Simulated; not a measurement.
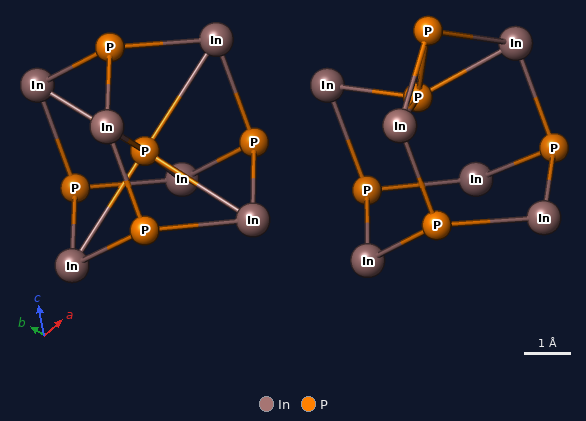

Two geometries of a defect cell of composition In₆₄P₆₅ (cell charge −2), drawn at one scale. One is the start of a relaxation, the other its converged end. A ball-and-stick model of the atoms within 4.2 Å of the atom that moves most (axes of the cell of the calculation (origin shifted)), seen slightly off an axis.

Method: DFT, PBEsol, PAW, plane waves. (plane-wave cutoff 420 eV; k-point mesh 1 × 1 × 1; mesh shifted by (0.25, 0.25, 0.25); collinear spin; atoms relaxed in a fixed cell; force threshold 0.03 eV/Å; at most 80 steps)

Which of the two is the end point?

Answer. The right one is the relaxed one. The atoms of the start lie slightly off their symmetric places, so part of the fall in energy undoes that. The largest move is that of a P atom, 1.27 Å roughly along [−1 0 3]. By element the largest moves are P 1.27 Å, In 0.34 Å. The cell doesn't change. Near-neighbour distances that change, for instance: In–P 2.569 → 3.948 Å, In–P 2.974 → 3.902 Å, P–P 2.581 → 3.413 Å, In–P 2.979 → 3.748 Å. Bonds break, among them: In–P (2.57 → 3.95 Å), In–P (2.97 → 3.90 Å). Bond angles that change, for instance: In–P–In 90.7° → 121.4°, In–P–In 90.4° → 117.9°, In–P–In 91.1° → 114.9°. Over 18 geometry steps the energy falls by 2.469 eV per cell of the calculation. The largest force component goes from 0.72 to 0.016 eV/Å. The program noted that the starting moments weren't kept. The run may lie on a higher electronic state than the lowest, so the end point isn't shown to be the ground-state structure. Cost: 63 s on 1 × NVIDIA GB200 with 8 threads of Arm Neoverse-V2, peak memory 2.8 GiB.

Limits of the set-up: the cell is charged, on a uniform background, and energies carry no finite-size correction.
